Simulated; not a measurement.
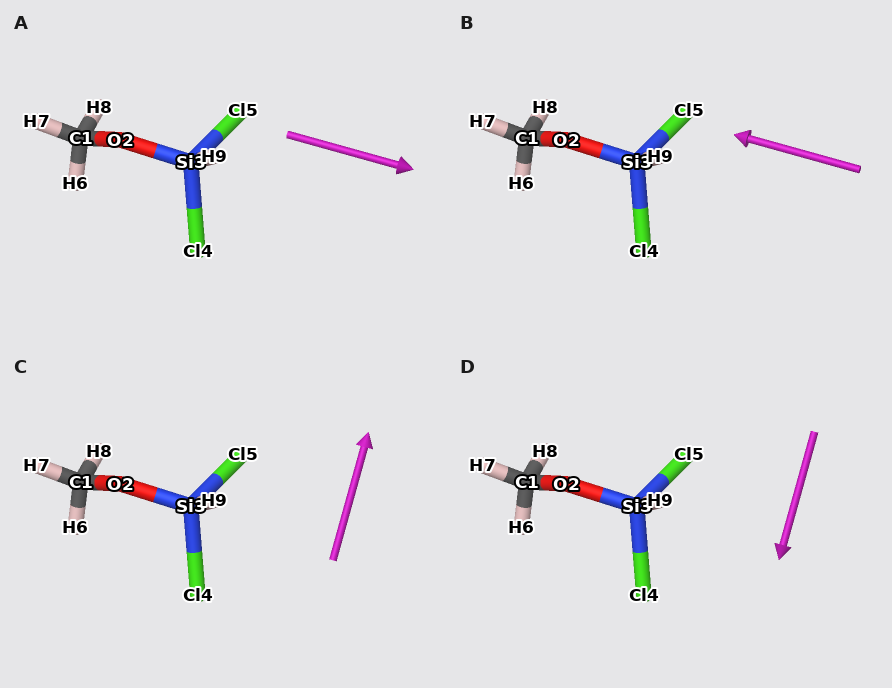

The same molecule four times, each with an arrow. The computed structure is the end point of a PBE0-D4/def2-TZVP optimisation. Method: RKS PBE-D4/def2-TZVPP.

**Which arrow points along the dipole moment, from the negative to the positive end?**

B. The dipole moment is 1.37 D; it points from the side of Cl4, Cl5, H9 to the side of H7 (the outermost atoms at the two ends).

A run of the PBE-D4/def2-TZVPP single point behind this (9 atoms in its input) took 2.5 s (wall time) on 4 threads of Arm Neoverse V1. The host was shared, and the program was a development build.
